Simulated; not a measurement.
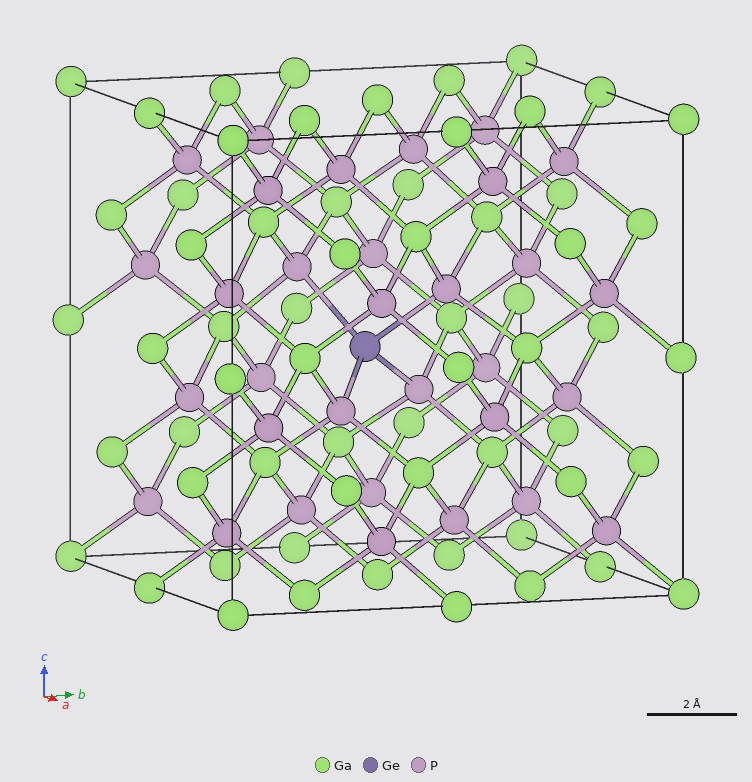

Fig. 1: The structure (ball-and-stick view of the cell of the calculation, seen slightly off an axis).

**Ga31GeP32 (charge −1): single-point calculation (part 1 of 2)**

- system: Ga31GeP32 (defect cell, 64 atoms in the cell, total charge −1)
- method: DFT, HSE06, PAW, plane waves (unnamed code)

### Log
```
Pseudopotentials: kind: paw
Functional definition: HSE06
  parameter a = 0.25
  parameter omega = 0.11/bohr
  exchange = pbe_x - a*pbe_x_sr(omega) + a*exact_x_sr(omega)
  correlation = pbe_c
Crystal: 64 atoms, lattice volume = 1286.840 Å³
Basis set: ecut = 420 eV, 25269 PW (Γ), exchange–correlation on 150×150×150 points (8 copies of the dense FFT grid, shifted against one another)
Bands: 353, of which v1, the nominal top of the filled ones, is band 289 counted from 1 (288 counted from 0)
Symmetry: 1 space group operations
k-points: 1
Non-local potential: Ga, projectors of the file, l = 0: 2, l = 1: 2, l = 2: 3, l = 3: 1
Non-local potential: Ge, projectors of the file, l = 0: 2, l = 1: 2, l = 2: 3, l = 3: 1
Non-local potential: P, projectors of the file, l = 0: 2, l = 1: 2, l = 2: 2
PAW form: soft (Blöchl's): semilocal exchange-correlation on the pseudo side does not see the compensation charge
PAW frozen core: Ga, regenerated for the run's functional, and the local potential with it (the file was generated under x = pbe(κ = 0.804, μ = 0.2195149727645171), c = pbe(β = 0.06672455060314922))
PAW frozen core: Ge, regenerated for the run's functional, and the local potential with it (the file was generated under x = pbe(κ = 0.804, μ = 0.2195149727645171), c = pbe(β = 0.06672455060314922))
PAW frozen core: P, regenerated for the run's functional, and the local potential with it (the file was generated under x = pbe(κ = 0.804, μ = 0.2195149727645171), c = pbe(β = 0.06672455060314922))
PAW one-centre angular grid: Ga, 590 points (default); XC on 64 Gauss nodes
PAW one-centre angular grid: Ge, 590 points (default); XC on 64 Gauss nodes
PAW one-centre angular grid: P, 110 points (default); XC on 64 Gauss nodes
Initial density: superposition of atomic densities (neutral atoms scaled as one to the charged cell's electrons: chi_scale 0, normalization atom), corrected by the library's trained network
Initial wavefunctions: pseudopotential atomic-orbital guess
Functional: x = pbe(κ = 0.804, μ = 0.2195149727645171), c = pbe(β = 0.06672455060314922), warm-up for x = pbe(κ = 0.804, μ = 0.2195149727645171) + 0.25 (exact − pbe) at short range (hse, ω = 0.20786987370883472 Å⁻¹), c = pbe(β = 0.06672455060314922); HSE06 as pw.x's `hse` composes it (authors' and Libxc's form: `xc: wpbeh`)
SCF iter   1: F=—  HF=-145767.428098 eV  |F-HF|=—  |Δ(HF+E_count)|=         —  Δρ=8.48e-3  dr2=2.02e0  ethr=1.77e-3  ⟨swp⟩=16.0  Hψ=1573  notcnv=0
preconditioner: auto → none  [insulator: Δε(μ)=0.952 eV  Ē_g=13.633 eV  σ=0.010 eV  W_gap=1.00  n_scr=304 (ndim 8)  ℏωp=24.7 eV  f_vac=0.011  D(μ)=0.00/eV (n_scr^D=0)]
SCF iter   2: F=—  HF=-145767.829269 eV  |F-HF|=—  |Δ(HF+E_count)|=   4.01e-1  Δρ=6.92e-3  dr2=6.64e0  ethr=3.49e-4  ⟨swp⟩=11.0  Hψ=1060  notcnv=0  defer=12  recentre
SCF iter   3: F=—  HF=-145767.043750 eV  |F-HF|=—  |Δ(HF+E_count)|=   7.86e-1  Δρ=3.99e-3  dr2=5.02e-1  ethr=3.49e-4  ⟨swp⟩=12.0  Hψ=1108  notcnv=0
iter 4 solved again at ethr=6.59e-6 eV; its pass at ethr=8.69e-5 eV (dr2=3.81e-2 eV) is discarded
SCF iter   4: F=—  HF=-145766.946557 eV  |F-HF|=—  |Δ(HF+E_count)|=   9.72e-2  Δρ=1.28e-3  dr2=3.69e-2  ethr=6.59e-6  ⟨swp⟩=9.0  Hψ=1838  notcnv=0  defer=12
SCF iter   5: F=—  HF=-145766.942783 eV  |F-HF|=—  |Δ(HF+E_count)|=   3.77e-3  Δρ=3.88e-4  dr2=9.25e-3  ethr=6.38e-6  ⟨swp⟩=9.0  Hψ=967  notcnv=0  defer=12
SCF iter   6: F=—  HF=-145766.942284 eV  |F-HF|=—  |Δ(HF+E_count)|=   4.99e-4  Δρ=2.50e-4  dr2=2.05e-3  ethr=1.60e-6  ⟨swp⟩=8.0  Hψ=818  notcnv=0  defer=12
SCF iter   7: F=—  HF=-145766.942324 eV  |F-HF|=—  |Δ(HF+E_count)|=   3.96e-5  Δρ=5.76e-5  dr2=4.38e-5  ethr=3.54e-7  ⟨swp⟩=6.0  Hψ=998  notcnv=0  defer=10
SCF iter   8: F=—  HF=-145766.942347 eV  |F-HF|=—  |Δ(HF+E_count)|=   2.33e-5  Δρ=2.91e-5  dr2=7.19e-5  ethr=7.57e-9  ⟨swp⟩=6.0  Hψ=1175  notcnv=0  defer=9
SCF iter   9: F=-145766.942330 eV  HF=-145766.942337 eV  |F-HF|=7.30e-6  |Δ(HF+E_count)|=   1.00e-5  Δρ=1.12e-5  dr2=7.24e-6  ethr=7.57e-9  ⟨swp⟩=5.0  Hψ=724  notcnv=0  defer=9
SCF 1 stopped early in 9 iterations: F = -145766.942330 eV  dr2 = 7.24e-6
  greatest PAW one-centre occupation: 0.998 electrons in one spin orbital (limit 2), on the Ge atom at site 31 (counted from 0), in its partial waves of l = 2
Initial density: handed on by an earlier stage of this run
Initial wavefunctions: those handed on with the density
Functional: x = pbe(κ = 0.804, μ = 0.2195149727645171) + 0.25 (exact − pbe) at short range (hse, ω = 0.20786987370883472 Å⁻¹), c = pbe(β = 0.06672455060314922); HSE06 as pw.x's `hse` composes it (authors' and Libxc's form: `xc: wpbeh`)
Exchange kernel: α = 0.2500, screened, ω = 0.2079 Å⁻¹, Wigner–Seitz truncation, v(0) = 943.5736 eV·Å³, q-mesh 1×1×1, nearest image of the exchange supercell L = 10.88 Å, pair-density grid 48×48×48, without the augmentation charges, whose exchange is taken in its separable form (sized by the pseudopotential files, 75×75×75 at the most), smooth part of the exchange summed in real space on grids 48×4
Frozen-core exchange: fock
SCF iter   1: F=—  HF=-145801.304382 eV  |F-HF|=—  |Δ(HF+E_count)|=         —  Δρ=1.29e-2  dr2=8.75e-1  ethr=1.25e-8  ⟨swp⟩=16.0  Hψ=2620  notcnv=0
preconditioner: auto → none  [insulator: Δε(μ)=0.896 eV  Ē_g=16.474 eV  σ=0.010 eV  W_gap=1.00  n_scr=304 (ndim 8)  ℏωp=24.7 eV  f_vac=0.006  D(μ)=0.00/eV (n_scr^D=0)]
SCF iter   2: F=—  HF=-145800.846759 eV  |F-HF|=—  |Δ(HF+E_count)|=   4.58e-1  Δρ=2.56e-3  dr2=1.13e-1  ethr=1.25e-8  ⟨swp⟩=6.0  Hψ=1870  notcnv=0
SCF iter   3: F=—  HF=-145801.092774 eV  |F-HF|=—  |Δ(HF+E_count)|=   2.46e-1  Δρ=3.09e-3  dr2=5.38e-2  ethr=1.25e-8  ⟨swp⟩=6.0  Hψ=1729  notcnv=0
SCF iter   4: F=—  HF=-145801.090622 eV  |F-HF|=—  |Δ(HF+E_count)|=   2.15e-3  Δρ=1.12e-3  dr2=1.18e-2  ethr=1.25e-8  ⟨swp⟩=5.0  Hψ=1442  notcnv=0
SCF iter   5: F=—  HF=-145801.095514 eV  |F-HF|=—  |Δ(HF+E_count)|=   4.89e-3  Δρ=4.64e-4  dr2=2.35e-2  ethr=1.25e-8  ⟨swp⟩=5.0  Hψ=1463  notcnv=0
SCF iter   6: F=—  HF=-145801.091591 eV  |F-HF|=—  |Δ(HF+E_count)|=   3.92e-3  Δρ=8.62e-5  dr2=1.34e-3  ethr=1.25e-8  ⟨swp⟩=5.0  Hψ=1420  notcnv=0
SCF iter   7: F=—  HF=-145801.099606 eV  |F-HF|=—  |Δ(HF+E_count)|=   8.02e-3  Δρ=2.60e-4  dr2=1.20e-3  ethr=1.25e-8  ⟨swp⟩=5.0  Hψ=1395  notcnv=0
SCF iter   8: F=-145801.099204 eV  HF=-145801.099270 eV  |F-HF|=6.60e-5  |Δ(HF+E_count)|=   3.36e-4  Δρ=4.66e-5  dr2=9.73e-5  ethr=1.25e-8  ⟨swp⟩=5.0  Hψ=1169  notcnv=0
SCF 2 stopped early in 8 iterations: F = -145801.099204 eV  dr2 = 9.73e-5
  Residual-converged pass: ⟨swp⟩=5.0  Hψ=796  notcnv=0  max |occ|·‖R‖ = 6.1e-6 eV (tolerance 6.7e-6 eV)  dr2=9.72e-5  dr2_onsite=4.16e-6  max |Δocc| = 0.0e0
hybrid outer 1: dexx = +2.841e-1 eV, tail = 8.39e-4 eV
SCF iter   1: F=—  HF=-145801.093525 eV  |F-HF|=—  |Δ(HF+E_count)|=         —  Δρ=5.83e-5  dr2=1.02e-4  ethr=7.25e-7  ⟨swp⟩=11.0  Hψ=941  notcnv=0
preconditioner: auto → none  [insulator: Δε(μ)=0.884 eV  Ē_g=16.289 eV  σ=0.010 eV  W_gap=1.00  n_scr=304 (ndim 8)  ℏωp=24.7 eV  f_vac=0.006  D(μ)=0.00/eV (n_scr^D=0)]
SCF iter   2: F=—  HF=-145801.093518 eV  |F-HF|=—  |Δ(HF+E_count)|=   6.69e-6  Δρ=2.43e-5  dr2=1.86e-5  ethr=1.58e-8  ⟨swp⟩=4.0  Hψ=928  notcnv=0
SCF iter   3: F=—  HF=-145801.093542 eV  |F-HF|=—  |Δ(HF+E_count)|=   2.42e-5  Δρ=1.55e-5  dr2=4.53e-6  ethr=2.47e-9  ⟨swp⟩=5.0  Hψ=836  notcnv=0  defer=20
SCF iter   4: F=—  HF=-145801.093541 eV  |F-HF|=—  |Δ(HF+E_count)|=   8.81e-7  Δρ=4.12e-6  dr2=9.89e-7  ethr=6.86e-10  ⟨swp⟩=6.0  Hψ=914  notcnv=0  defer=9
SCF iter   5: F=—  HF=-145801.093542 eV  |F-HF|=—  |Δ(HF+E_count)|=   6.59e-7  Δρ=3.19e-6  dr2=4.53e-7  ethr=1.49e-10  ⟨swp⟩=8.0  Hψ=993  notcnv=0  defer=20
SCF iter   6: F=—  HF=-145801.093542 eV  |F-HF|=—  |Δ(HF+E_count)|=   7.37e-8  Δρ=1.11e-6  dr2=7.84e-8  ethr=7.25e-11  ⟨swp⟩=7.0  Hψ=800  notcnv=0  defer=13
SCF iter   7: F=-145801.093542 eV  HF=-145801.093542 eV  |F-HF|=2.69e-8  |Δ(HF+E_count)|=   5.47e-8  Δρ=1.04e-6  dr2=3.42e-8  ethr=1.15e-11  ⟨swp⟩=6.0  Hψ=923  notcnv=0  defer=20
SCF 3 converged in 7 iterations: F = -145801.093542 eV  dr2 = 3.42e-8
  Residual-converged pass: ⟨swp⟩=3.0  Hψ=840  notcnv=0  max |occ|·‖R‖ = 2.1e-6 eV (tolerance 2.5e-6 eV)  dr2=3.50e-8  dr2_onsite=1.71e-9  max |Δocc| = 0.0e0
```

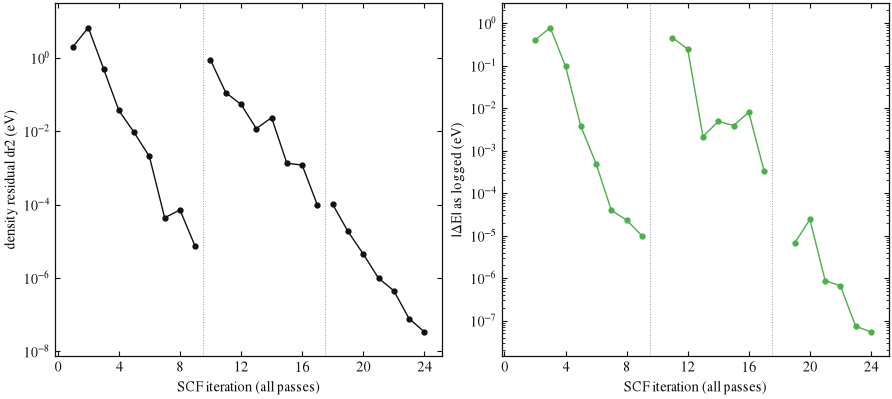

Fig. 2: Convergence of the self-consistent field: density residual dr2 and size of the energy change against the SCF iteration. The run starts with a semilocal functional; after that each stretch between dotted lines is one SCF of the hybrid functional between two exact rebuilds of the exchange operator by the outer loop. Early passes are stopped at a loose threshold. The passes take 9, 8 and 7 iterations.

```
hybrid outer 2: dexx = +3.024e-5 eV, tail = 3.65e-7 eV, Δε = 6.93e-3 eV (about 1.72e-4 eV left of the loop's levels), ΔF = 4.65e-3 eV/Å (tail 8.34e-4)
NSCF: frozen V_eff on 1 k-points
hybrid SCF converged: 2 outer / 15 inner (+9 warm-up), last move |dexx| = 3.02e-5 eV, tail = 3.65e-7 eV
Stability not checked: this state was not tested for a lower state beside it, because the functional holds exact exchange (a hybrid, or Hartree-Fock), whose exchange loop this test does not read (fock_operator; see scf.lower_state_search)
Free energy (F): -145801.093539 eV
Harris-Foulkes:  -145801.093539 eV  (|F-HF|=2.69e-8)
Internal energy: -145801.093539 eV  (E = F + TS)
E sigma→0 (E₀):  -145801.093539 eV
Fermi energy:    8.855961 eV
--- Per-component energies (eV) ---
  E_band       = -3106.497567
  E_kinetic    = 5945.011167
  E_local      = -70786.126264  (includes V_loc(G=0)·N_el)
  E_nonlocal   = 14710.056125
  E_hartree    = 32782.454746
  E_xc         = -3398.361568
  E_vxc        = -3087.573795  (∫ρ·V_xc dr)
  E_exx        = -1808.946619  (= α·E_x^exact, valence–valence)
  E_paw        = -80975.126930  (= ΣΔE_a)
  E_vpaw       = -11834.866453  (= ΣTr[D̂ρ^β])
  E_aug_tail   = -0.002883  (compensation charges beyond the density's cutoff)
  E_ewald      = -42270.744694
  E_core_change = 0.693388  (= ΣΔE_core)
  E_smearing   = -0.000000  (= −TS)
  E_closure    = -0.000008  (closes the sum)
  E_deformation_potential = -13.570588  (in the stress; not in F)
  Σ components = -145801.093539   (vs F -145801.093539, Δ=2.91e-11)
--- Forces (eV/Å), atoms counted from 1 ---
  atom   1  Ga    -0.00728412    -0.00327030    -0.00900422
  atom   2  Ga     0.02135970     0.01898435     0.00148101
  atom   3  Ga     0.02150181     0.00082784     0.02177877
  atom   4  Ga    -0.00196305    -0.00885674    -0.00732690
  atom   5  Ga     0.00474844     0.02008544     0.02100636
  atom   6  Ga    -0.00485101    -0.00317276    -0.00826641
  atom   7  Ga    -0.00776660    -0.00552047    -0.00217885
  atom   8  Ga    -0.00312302    -0.00320586     0.00732525
  atom   9  Ga     0.02798661     0.03318533     0.02192199
  atom  10  Ga     0.01473983     0.00008805     0.00707371
  atom  11  Ga     0.02985736    -0.03284705    -0.03532948
  atom  12  Ga     0.00251397     0.00506450    -0.00075362
  atom  13  Ga    -0.02244461     0.03371416    -0.03189137
  atom  14  Ga    -0.02962151    -0.02040085     0.02121608
  atom  15  Ga    -0.00338086    -0.00330772    -0.01725120
  atom  16  Ga    -0.00590703     0.01080473    -0.00558424
  atom  17  Ga     0.01035779     0.00032172     0.00056334
  atom  18  Ga     0.03077620     0.02151916     0.03852950
  atom  19  Ga     0.03009784    -0.03384900    -0.03053881
  atom  20  Ga    -0.00482491     0.00095619     0.00676515
  atom  21  Ga    -0.01829585     0.01093354    -0.02315537
  atom  22  Ga    -0.02549826    -0.03131992     0.03598239
  atom  23  Ga     0.00047896    -0.00854866    -0.00464827
  atom  24  Ga     0.01247080    -0.00168334    -0.00558708
  atom  25  Ga     0.00547150     0.00749385    -0.00092314
  atom  26  Ga    -0.00343672    -0.00512485     0.01290406
  atom  27  Ga     0.01246636    -0.02378547    -0.02803340
  atom  28  Ga     0.01705714     0.03652873     0.03145036
  atom  29  Ga    -0.02600005     0.02701932    -0.02835001
  atom  30  Ga    -0.03383826    -0.02798648     0.03503135
  atom  31  Ga    -0.00868476    -0.00122306    -0.00071366
  atom  32  Ge    -0.01527469     0.00667622    -0.01835817
  atom  33  P     -0.01071145    -0.00419837     0.00901470
  atom  34  P     -0.00274542    -0.00416072    -0.01158861
  atom  35  P     -0.00916760     0.00515115    -0.01433713
  atom  36  P     -0.00863625     0.02751294     0.02872626
  atom  37  P     -0.00185806    -0.00701060     0.00711532
  atom  38  P      0.01450209    -0.01030789     0.01758795
  atom  39  P      0.02829344     0.00868728    -0.02309233
  atom  40  P     -0.01367299    -0.02321781    -0.00497772
  atom  41  P      0.00790391     0.00981541    -0.02445721
  atom  42  P     -0.04568792    -0.05200382     0.12354365
  atom  43  P      0.00012953     0.00964282    -0.03142288
  atom  44  P     -0.01522636     0.00458387     0.00511865
  atom  45  P      0.00028520     0.00024894    -0.03604039
  atom  46  P      0.00010620     0.00147147    -0.00837686
  atom  47  P      0.03320760     0.00684798    -0.00897657
  atom  48  P     -0.00873005     0.00632332     0.00634708
```

A run of the HSE06 single point behind this (64 atoms in its input) took 22 s (wall time) on one NVIDIA GB200 GPU, with 8 threads of Arm Neoverse V2. Command: `dft run in.yaml --threads 8 --pin off --max-ram 118750MiB --runs-dir r --events-out ev --progress --plain --backend cuda --devices 0, --max-vram 170GiB`. The host was shared, and the unnamed code was a development build.
